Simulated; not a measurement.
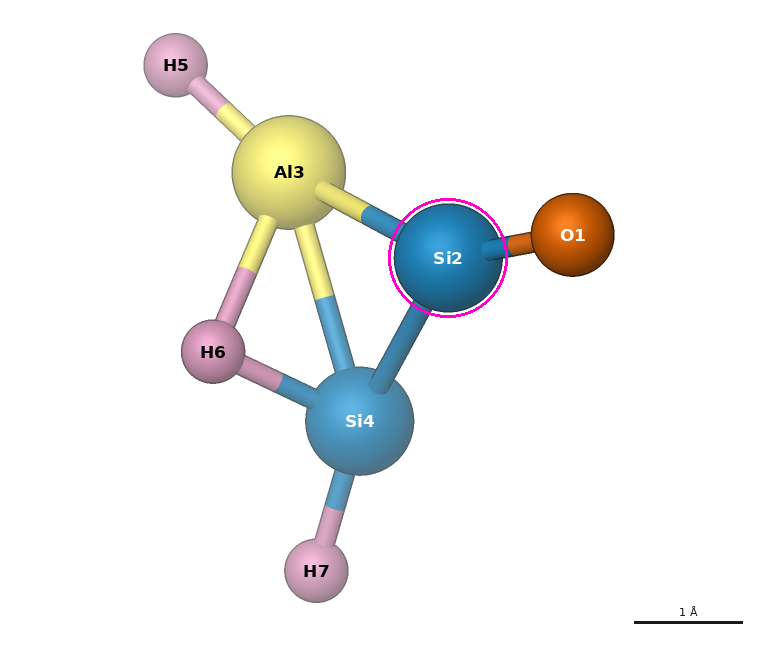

Orthographic view. Distant atoms are faded towards the background colour. Computed geometry: PBE-D4/def2-SVP optimisation. No frequency run is at hand to confirm it as a minimum.

Question: Which atoms are bonded to the circled atom?

Answer: The circled atom is Si2; it is bonded to O1, Al3, Si4.

Question: Of Si2 and Si4, which is nearer the viewer?

Answer: Si2; the bond to Si4 points away from the viewer, so it looks shorter than its 2.35 Å.

Question: Which atom is nearest the viewer?

Answer: O1, 2.2 Å in front of the mean position.

Question: Which two atoms are farthest apart in space?

Answer: O1 and H5, 5.32 Å.

Timing: the run behind this (7 atoms in its input) took 16 s of wall time on 2 threads of Arm Neoverse V2. The host was shared, and the program was a development build.
